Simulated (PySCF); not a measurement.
Cl$_{3}$Ga$_{3}$O$_{3}$

```xyz
9

Ga    0.2371    1.7799   -0.1361
Cl    0.4929    3.8732   -0.3018
O    -1.1740    1.0889    0.7000
Ga   -1.4439   -0.6658    0.8152
Cl   -3.1384   -1.4952    1.7690
O    -0.2210   -1.7327    0.0898
Ga    1.2460   -1.1154   -0.7008
Cl    2.7111   -2.4526   -1.4305
O     1.4229    0.6501   -0.8306
```

Geometry: PBE0-D3(BJ)/def2-SVP.

These are results of CAM-B3LYP/def2-SVPD, SCF density, gas phase (PySCF), not measurements.

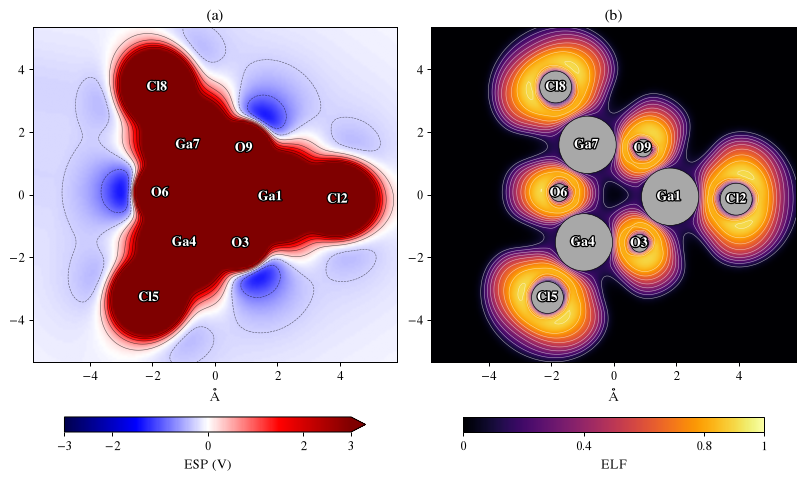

Figure 1. (a) electrostatic potential; (b) electron localisation function on the molecular plane. Grey discs cover the atomic cores in the ELF map.

Question: What does the map show?

Answer: The plane passes through Ga, Cl and O nuclei. Ga–O (1.78 Å): the ELF peaks at about 0.80 in the valence shell of O, 0.6 Å from its nucleus, and is about 0.25 at the midpoint. Ga–Cl (2.11 Å): the ELF peaks at about 0.85 in the valence shell of Cl, 0.8 Å from its nucleus, and is about 0.60 at the midpoint. The ELF also peaks beside Cl5, O3, Cl2, O6, O9 and Cl8, away from the bonds: lone-pair regions. In this plane, outside the dense part of the molecule, the potential is most negative (−1.4 V) near O3, O6 and O9.

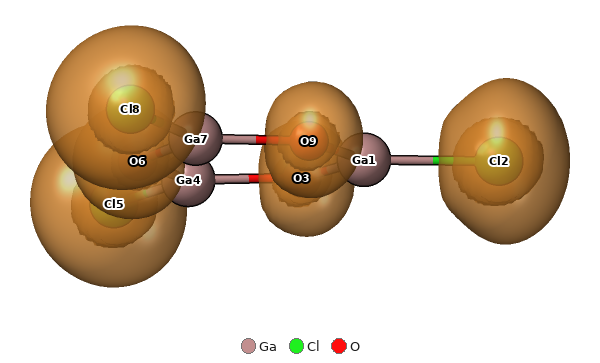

Figure 2. Isosurface of the ELF at 0.75 (orange), seen from one side. Only the valence region is drawn (cores and ρ < 0.01 e/Å³ removed).

Question: What do the ELF domains correspond to?

Answer: The ELF exceeds this value in three regions wrapped around Cl (the valence shell of each) and three regions wrapped around O (the valence shell of each).

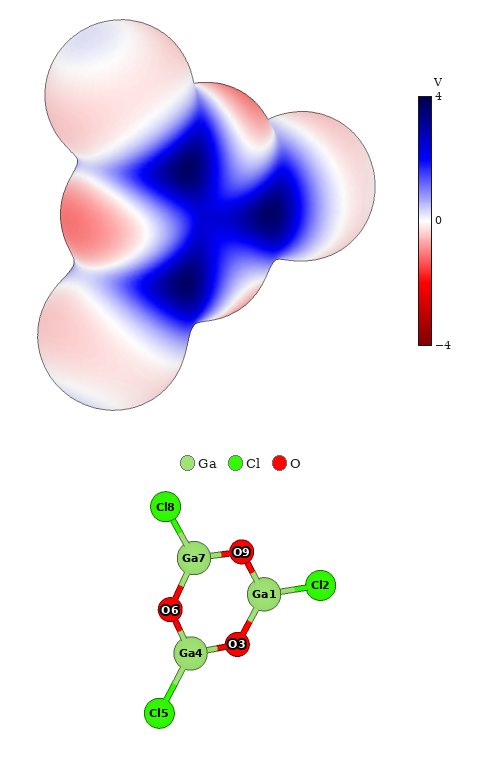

Figure 3. The electrostatic potential painted on the density surface at 0.002 e/bohr³, seen at a tilt; red is negative and blue positive. The bare structure is drawn below in the same view.

Question: Where is the surface potential most negative and most positive?

Answer: The most negative region (about −1.0 V, or −23 kcal/mol for a unit charge) lies over O3, O6 and O9, the most positive (about +3.7 V, or +85 kcal/mol for a unit charge) over Ga1, Ga4 and Ga7. Cl2 shows a σ-hole: about +0.2 V at the tip opposite its bond, against about −0.2 V on its flanks. Cl5 shows a σ-hole: about +0.2 V at the tip opposite its bond, against about −0.2 V on its flanks. Cl8 shows a σ-hole: about +0.2 V at the tip opposite its bond, against about −0.2 V on its flanks.

Question: How polar is the molecule by this calculation?

Answer: Its dipole moment is 0.08 D.

Run time: the TDDFT CAM-B3LYP/def2-SVPD run behind this (9 atoms in its input) took 17 min (wall time) on one thread of Arm Neoverse V2, with a peak memory of 1.7 GiB. The host was shared with other jobs, which can slow a run.
